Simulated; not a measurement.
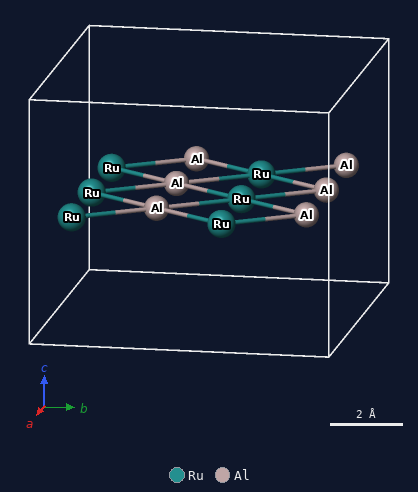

The input geometry (ball-and-stick view of the 3 × 2 repeat of the cell, with the vacuum cut short, seen slightly off an axis). Near neighbours in the crystal (not all of them lie inside the picture): Ru has 4 Al at 2.60 Å; Al has 4 Ru at 2.60 Å.

## Single-point calculation, with input and output: AlRu

AlRu (slab, 2 atoms in the cell), computed with DFT, PBE, norm-conserving pseudopotentials, the program's default files, scalar-relativistic, no spin polarisation.

It belongs to a series of runs on one base structure; here: norm-conserving files.

## The input
```yaml
crystal:
  lattice:
    - [3.0043569641, 0.0, 0.0]
    - [0.0, 4.2488023649, 0.0]
    - [0.0, 0.0, 16.0]
  atoms:
    - { symbol: Ru, position: [0.75, 0.25, 0.5] }
    - { symbol: Al, position: [0.25, 0.75, 0.5] }
kpoints:
  mp_grid: { grid: [12, 9, 1] }
scf:
  occupations: { method: fermi_dirac, width: 0.1 }
hamiltonian:
  xc: pbe
  pseudopotentials: { kind: nc }
output:
  forces: true
  stress: true
  eigenvalues: true
efield:
  axis: 3
  amplitude: 0
  dipole_correction: true
```

Machine: 1 thread of Intel Xeon (Sapphire Rapids), 32 GiB of memory available, shared host.

Launch command:
```bash
dft run input.yaml --threads 1 --pin off --max-ram 3584MiB --backend cpu --events-out ev --progress --plain --runs-dir out
```

## Output
```
Engine: dft, x86_64-unknown-linux-gnu
Pseudopotentials: kind: nc
Pseudopotential: Ru, nc, valence charge 16, recommended cutoff 1142.878222 eV (normal), Ru.nc.paw
Pseudopotential: Al, nc, valence charge 3, recommended cutoff 544.227725 eV (normal), Al.nc.paw
Functional definition: PBE
  parameter kappa = 0.804
  parameter beta = 0.06672455060314922
  exchange = pbe_x(kappa = kappa, mu = beta*pi^2/3)
  correlation = pbe_c(beta = beta)
Crystal: 2 atoms, lattice volume = 204.239 Å³
Basis set: ecut = 1142.878222 eV, 17975 PW (Γ), exchange–correlation on 72×96×360 points (8 copies of the dense FFT grid, shifted against one another)
Bands: 14, of which v1, the nominal top of the filled ones, is band 10 counted from 1 (9 counted from 0)
Symmetry: 4 space group operations
k-points: 35 of 108
Non-local potential: Ru, projectors of the file, l = 0: 2, l = 1: 2, l = 2: 2
Non-local potential: Al, projectors of the file, l = 0: 2, l = 1: 2, l = 2: 2
Initial density: superposition of atomic densities (neutral atoms: chi_scale 0, normalization atom)
Initial wavefunctions: pseudopotential atomic-orbital guess
Functional: x = pbe(κ = 0.804, μ = 0.2195149727645171), c = pbe(β = 0.06672455060314922)
SCF iter   1: F=—  HF=-2915.985591 eV  |F-HF|=—  |Δ(HF+E_count)|=         —  Δρ=3.03e-2  dr2=2.11e0  ethr=3.10e-3  p=0.000 e·Å  D=5.22e-14 V/Å  ΔV_dip=-0.00 eV  dr2_dipole=8.14e-10  V_vac-E_F(+/−)=6.29/6.29 eV  ⟨swp⟩=9.7  Hψ=3789  notcnv=0
efield: sawtooth ramp at fractional position 0.9500 (placed from the atoms, in the widest stretch of the axis that holds none; the zero of the levels goes with the place), width 0.1000; the density the first Hamiltonian is built on has a dipole p = 0.000 e·Å; the dipole correction subtracts the counter field D = 5.22e-14 V/Å, which shifts the + side's vacuum level by -0.00 eV against the − side's; the planar-averaged density in the ramp window peaks in size at 8.1e-8 e/Å³
preconditioner: auto → LDOS  [metal: Δε(μ)=0.043 eV  Ē_g=5.398 eV  σ=0.100 eV  W_gap=0.11  n_scr=18 (ndim 8)  ℏωp=8.6 eV  f_vac=0.672  D(μ)=3.47/eV (n_scr^D=18)  β→1.0]
SCF iter   2: F=—  HF=-2915.435947 eV  |F-HF|=—  |Δ(HF+E_count)|=   5.50e-1  Δρ=5.15e-3  dr2=6.40e-2  ethr=3.10e-3  p=-0.000 e·Å  D=-7.92e-6 V/Å  ΔV_dip=0.00 eV  dr2_dipole=7.01e-11  V_vac-E_F(+/−)=5.45/5.45 eV  ⟨swp⟩=3.2  Hψ=1237  notcnv=0
SCF iter   3: F=—  HF=-2915.429015 eV  |F-HF|=—  |Δ(HF+E_count)|=   6.93e-3  Δρ=1.25e-3  dr2=1.80e-3  ethr=3.37e-4  p=-0.000 e·Å  D=-3.52e-6 V/Å  ΔV_dip=0.00 eV  dr2_dipole=4.40e-11  V_vac-E_F(+/−)=5.21/5.21 eV  ⟨swp⟩=2.4  Hψ=865  notcnv=0
SCF iter   4: F=—  HF=-2915.429132 eV  |F-HF|=—  |Δ(HF+E_count)|=   1.17e-4  Δρ=3.53e-4  dr2=1.44e-4  ethr=9.46e-6  p=-0.000 e·Å  D=-1.10e-6 V/Å  ΔV_dip=0.00 eV  dr2_dipole=1.49e-12  V_vac-E_F(+/−)=5.16/5.16 eV  ⟨swp⟩=2.4  Hψ=840  notcnv=0
SCF iter   5: F=—  HF=-2915.429133 eV  |F-HF|=—  |Δ(HF+E_count)|=   9.04e-7  Δρ=5.21e-5  dr2=5.92e-6  ethr=7.59e-7  p=-0.000 e·Å  D=-3.11e-7 V/Å  ΔV_dip=0.00 eV  dr2_dipole=2.00e-13  V_vac-E_F(+/−)=5.14/5.14 eV  ⟨swp⟩=2.6  Hψ=821  notcnv=0
SCF iter   6: F=—  HF=-2915.429209 eV  |F-HF|=—  |Δ(HF+E_count)|=   7.62e-5  Δρ=2.07e-5  dr2=1.51e-6  ethr=3.12e-8  p=-0.000 e·Å  D=-1.07e-7 V/Å  ΔV_dip=0.00 eV  dr2_dipole=3.76e-14  V_vac-E_F(+/−)=5.14/5.14 eV  ⟨swp⟩=2.5  Hψ=804  notcnv=0
SCF iter   7: F=-2915.429209 eV  HF=-2915.429209 eV  |F-HF|=2.56e-9  |Δ(HF+E_count)|=   4.51e-8  Δρ=5.60e-6  dr2=4.12e-8  ethr=5.26e-10  p=-0.000 e·Å  D=-2.73e-8 V/Å  ΔV_dip=0.00 eV  dr2_dipole=1.22e-15  V_vac-E_F(+/−)=5.14/5.14 eV  ⟨swp⟩=9.7  Hψ=3530  notcnv=0
SCF 1 converged in 7 iterations: F = -2915.429209 eV  dr2 = 4.12e-8
```

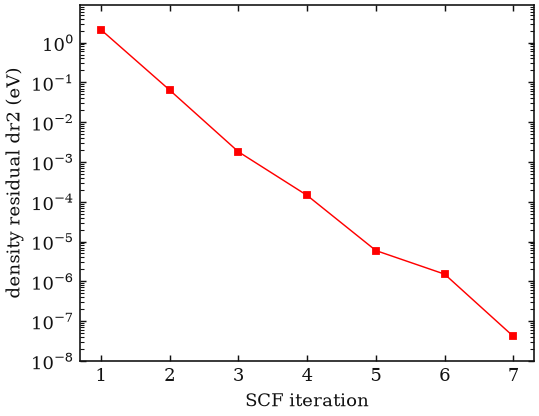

Convergence of the self-consistent field: density residual dr2 against the SCF iteration. The residual falls at every step.

```
SCF converged after 7 iterations
Free energy (F): -2915.429209 eV
Harris-Foulkes:  -2915.429209 eV  (|F-HF|=2.56e-9)
Internal energy: -2915.281321 eV  (E = F + TS)
E sigma→0 (E₀):  -2915.355265 eV
Entropy (-TS):   -0.147889 eV (-73.944 meV/atom)
Fermi energy:    -2.231055 eV
Dipole field:    D = 0.000000 V/Å  (p = 0.000000 e·Å, saw-weighted, corrected)
Work function:   Φ+ = 5.1400 eV   Φ− = 5.1400 eV
Levels:          The Fermi level and band energies are counted from a zero that moves with the ramp; work functions are not
--- Per-component energies (eV) ---
  E_band       = -452.920758
  E_kinetic    = 911.409611
  E_local      = -7905.454629  (includes V_loc(G=0)·N_el)
  E_nonlocal   = 321.409845
  E_hartree    = 3312.796984
  E_xc         = -594.583337
  E_vxc        = -405.869923  (∫ρ·V_xc dr)
  E_efield     = 0.000000  (sawtooth field / dipole correction)
  E_vefield    = 0.000000  (∫n·V_field dr)
  E_ewald      = 1039.140206
  E_smearing   = -0.147889  (= −TS)
  E_closure    = -0.000000  (closes the sum)
  Σ components = -2915.429209   (vs F -2915.429209, Δ=0.00e0)
--- Forces (eV/Å), atoms counted from 1 ---
  atom   1  Ru     0.00000000     0.00000000    -0.00000002
  atom   2  Al     0.00000000     0.00000000     0.00000002
  max |Σ_I F_I| component: 2.92e-9 eV/Å
--- Stress (GPa, compression-positive) ---
       -4.140007       0.000000       0.000000
        0.000000      -3.737614       0.000000
        0.000000       0.000000      -0.000129
  P = ⅓ Tr σ = -2.6259 GPa (-26.259 kbar)
--- Band table (eV; the first three rows and the last of 35) ---
  k-point 0: bands = ["-73.7138", "-43.8027", "-43.7094", "-43.5960", "-8.5817", "-4.4850", "-2.8097", "-2.7234", "-2.2843", "-2.2301", "-1.7371", "-0.3288", "2.3419", "2.9373"]
  k-point 1: bands = ["-73.7138", "-43.8027", "-43.7093", "-43.5965", "-8.4605", "-4.5079", "-3.0939", "-2.7084", "-2.3072", "-1.8387", "-1.7346", "-0.8428", "2.4296", "3.0435"]
  k-point 2: bands = ["-73.7138", "-43.8028", "-43.7093", "-43.5978", "-8.1059", "-4.6201", "-3.4489", "-2.6837", "-2.3640", "-1.8202", "-1.7282", "-1.1599", "2.6875", "3.3334"]
  k-point 34: bands = ["-73.6998", "-43.9816", "-43.6926", "-43.5796", "-6.1627", "-3.5656", "-3.2228", "-2.7344", "-2.2836", "-1.7616", "-1.3150", "1.5342", "2.0555", "2.5873"]
```

## Summary

```csv
quantity,value
outcome,converged
electrons treated,19
free energy,−2915.4292 eV
Fermi energy,−2.231 eV
largest force (length of the vector),under 0.001 eV/Å
wall time,29 s
peak memory,0.77 GiB
```
